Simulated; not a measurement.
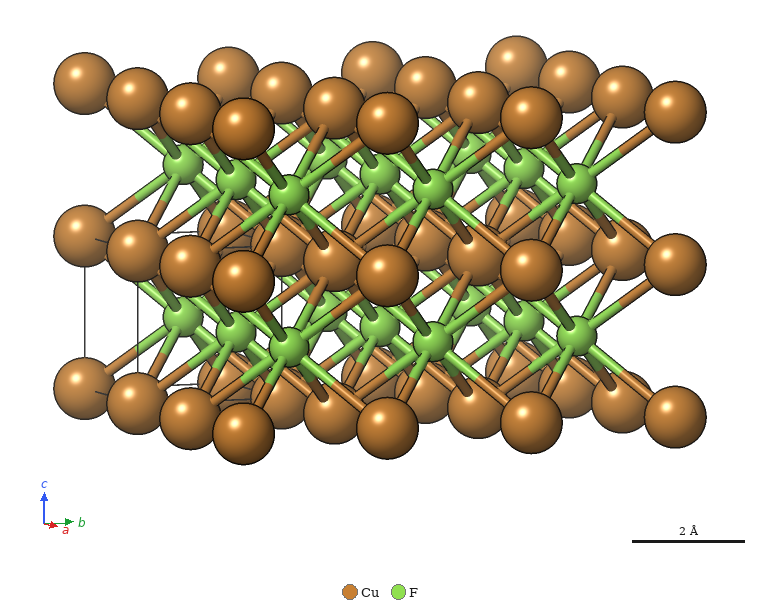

The structure (ball-and-stick view of the cell of the calculation, repeated 3 × 3 × 2, seen slightly off an axis). An atom can appear more than once, as a periodic image. Near neighbours in the periodic cell (some may lie outside the picture): Cu has 8 F at 2.37 Å; F has 8 Cu at 2.37 Å.

# Single-point calculation of CuF

System: CuF (2 atoms in the cell).
Method: DFT, PBE, plane waves, PAW, no spin polarisation.

The structure was built on a prototype by a generator. The geometry comes from this level: r2SCAN.

**Output**
```
scf.n_extra_bands = 4 over 13 filled bands (N_el = 26.0): the run solves 17 bands
Engine: dft, aarch64-unknown-linux-gnu
Pseudopotentials: kind: paw
Pseudopotential: Cu, paw, valence charge 19, recommended cutoff 420 eV (normal), Cu.paw
Pseudopotential: F, paw, valence charge 7, recommended cutoff 420 eV (normal), F.paw
Functional definition: PBE
  parameter kappa = 0.804
  parameter beta = 0.06672455060314922
  exchange = pbe_x(kappa = kappa, mu = beta*pi^2/3)
  correlation = pbe_c(beta = beta)
Crystal: 2 atoms, lattice volume = 20.536 Å³
Basis set: ecut = 420 eV, 389 PW (Γ), exchange–correlation on 40×40×40 points (8 copies of the dense FFT grid, shifted against one another)
Bands: 17, of which v1, the nominal top of the filled ones, is band 13 counted from 1 (12 counted from 0)
Symmetry: 48 space group operations
Space group: Pm-3m (ITA 221), of the structure as read, at distance tolerance 2.7e-5 Å
k-points: 20 of 216
Non-local potential: Cu, projectors of the file, l = 0: 3, l = 1: 2, l = 2: 3, l = 3: 1
Non-local potential: F, projectors of the file, l = 0: 2, l = 1: 2, l = 2: 1
PAW form: soft (Blöchl's): semilocal exchange-correlation on the pseudo side does not see the compensation charge
PAW one-centre angular grid: Cu, 590 points (default); XC on 64 Gauss nodes
PAW one-centre angular grid: F, 110 points (default); XC on 64 Gauss nodes
Initial density: superposition of atomic densities (neutral atoms: chi_scale 0, normalization atom), corrected by the library's trained network
Initial wavefunctions: pseudopotential atomic-orbital guess
Functional: x = pbe(κ = 0.804, μ = 0.2195149727645171), c = pbe(β = 0.06672455060314922)
SCF iter   1: F=—  HF=-7432.137441 eV  |F-HF|=—  |Δ(HF+E_count)|=         —  Δρ=3.67e-3  dr2=9.17e-4  ethr=1.77e-3  ⟨swp⟩=5.0  Hψ=1489  notcnv=0
preconditioner: auto → none  [metal: Δε(μ)=0.006 eV  Ē_g=14.872 eV  σ=0.020 eV  W_gap=0.08  n_scr=6 (ndim 8)  ℏωp=34.8 eV  f_vac=0.000  D(μ)=2.08/eV (n_scr^D=26)  sad-step TF]
SCF iter   2: F=—  HF=-7432.137670 eV  |F-HF|=—  |Δ(HF+E_count)|=   2.29e-4  Δρ=1.97e-3  dr2=3.30e-4  ethr=3.53e-6  ⟨swp⟩=2.1  Hψ=722  notcnv=0
SCF iter   3: F=—  HF=-7432.137703 eV  |F-HF|=—  |Δ(HF+E_count)|=   3.24e-5  Δρ=1.97e-4  dr2=3.14e-6  ethr=1.27e-6  ⟨swp⟩=2.1  Hψ=448  notcnv=0
SCF iter   4: F=—  HF=-7432.137655 eV  |F-HF|=—  |Δ(HF+E_count)|=   4.81e-5  Δρ=6.96e-5  dr2=5.11e-7  ethr=1.21e-8  ⟨swp⟩=2.5  Hψ=580  notcnv=0
SCF iter   5: F=—  HF=-7432.137655 eV  |F-HF|=—  |Δ(HF+E_count)|=   1.09e-7  Δρ=4.42e-5  dr2=2.03e-7  ethr=1.96e-9  ⟨swp⟩=2.0  Hψ=598  notcnv=0
SCF iter   6: F=-7432.137654 eV  HF=-7432.137654 eV  |F-HF|=1.35e-8  |Δ(HF+E_count)|=   2.58e-8  Δρ=1.34e-5  dr2=1.78e-8  ethr=3.85e-10  ⟨swp⟩=3.8  Hψ=1019  notcnv=0
SCF 1 converged in 6 iterations: F = -7432.137654 eV  dr2 = 1.78e-8
  greatest PAW one-centre occupation: 1.000 electrons in one spin orbital (limit 2), on the Cu atom at site 0 (counted from 0), in its partial waves of l = 0
SCF converged after 6 iterations
Free energy (F): -7432.137654 eV
Harris-Foulkes:  -7432.137654 eV  (|F-HF|=1.35e-8)
Internal energy: -7432.135079 eV  (E = F + TS)
E sigma→0 (E₀):  -7432.136367 eV
Entropy (-TS):   -0.002575 eV (-1.288 meV/atom)
Fermi energy:    11.482324 eV
--- Per-component energies (eV) ---
  E_band       = -418.712698
  E_kinetic    = 506.702839
  E_local      = -4869.258070  (includes V_loc(G=0)·N_el)
  E_nonlocal   = 485.786646
  E_hartree    = 2112.254976
  E_xc         = -166.113343
  E_vxc        = -213.533016  (∫ρ·V_xc dr)
  E_paw        = -1882.205942  (= ΣΔE_a)
  E_vpaw       = -552.932421  (= ΣTr[D̂ρ^β])
  E_aug_tail   = 0.002020  (compensation charges beyond the density's cutoff)
  E_ewald      = -3619.304206
  E_smearing   = -0.002575  (= −TS)
  E_closure    = 0.000000  (closes the sum)
  Σ components = -7432.137654   (vs F -7432.137654, Δ=0.00e0)
--- Forces (eV/Å), atoms counted from 1 ---
  atom   1  Cu    -0.00000000    -0.00000000    -0.00000000
  atom   2  F      0.00000000    -0.00000000     0.00000000
  max |Σ_I F_I| component: 2.73e-29 eV/Å
--- Stress (GPa, compression-positive) ---
        6.653025       0.000000       0.000000
        0.000000       6.653025       0.000000
        0.000000       0.000000       6.653025
  P = ⅓ Tr σ = 6.6530 GPa (66.530 kbar)
--- Band table (eV; the first three rows and the last of 20) ---
  k-point 0: bands = ["-99.0783", "-56.5024", "-56.5024", "-56.5024", "-12.6405", "7.0351", "7.0351", "7.0351", "9.5621", "9.5621", "9.6166", "11.1211", "11.1211", "11.1211", "26.8548", "26.8548", "28.5555"]
  k-point 1: bands = ["-99.0779", "-56.5089", "-56.5019", "-56.5019", "-12.5390", "5.7609", "7.0095", "7.0095", "9.6199", "9.9356", "10.9406", "11.1338", "11.1648", "11.1648", "23.6253", "27.1477", "28.5287"]
  k-point 2: bands = ["-99.0771", "-56.5220", "-56.5009", "-56.5009", "-12.3270", "4.2119", "6.9577", "6.9577", "9.7377", "10.6821", "11.1594", "11.2610", "11.2610", "13.1461", "19.6580", "28.0101", "28.3722"]
  k-point 19: bands = ["-99.0733", "-56.5239", "-56.5239", "-56.5239", "-11.6252", "5.0883", "5.0883", "5.0883", "11.4473", "11.4473", "11.4473", "11.4840", "11.4840", "18.3907", "18.3907", "18.3907", "23.0209"]
```

This output came from the following input.

**Input file**
```yaml
crystal:
  lattice:
    - [2.7384616894, 0.0, 0.0]
    - [0.0, 2.7384616894, 0.0]
    - [0.0, 0.0, 2.7384616894]
  atoms:
    - { symbol: Cu, position: [0.0, 0.0, 0.0] }
    - { symbol: F, position: [0.5, 0.5, 0.5] }
kpoints:
  mp_grid: { grid: [6, 6, 6] }
hamiltonian:
  xc: pbe
scf:
  occupations: { method: fermi_dirac, width: 0.02 }
  n_extra_bands: 4
output:
  forces: true
  stress: true
  eigenvalues: true
```

Run as:
```bash
dft run input.yaml --threads 4 --pin off --max-ram 3686MiB --backend cpu --events-out ev --progress --plain --runs-dir out
```

**Summary**

| quantity | value |
| --- | --- |
| outcome | converged |
| space group (tolerance 0.01 Å) | Pm-3m (221) |
| electrons treated | 26 |
| free energy | −7432.1377 eV |
| Fermi energy | 11.482 eV |
| band gap | none (metallic) |
| pressure | 6.65 GPa |
| largest force (length of the vector) | under 0.001 eV/Å |
| hardware | 4 threads of Arm Neoverse N1, 112 GiB of memory available, shared host |
| peak memory | 0.27 GiB |

**Remarks**

The run has no spin polarisation, so a magnetic state may lie lower. The cell is under a pressure of 6.7 GPa at this level, so it is not at its equilibrium volume.

The PBE single point behind this (2 atoms in its input) needed 0.49 s on 4 threads of Arm Neoverse N1. The machine was shared, and the program was a development build.
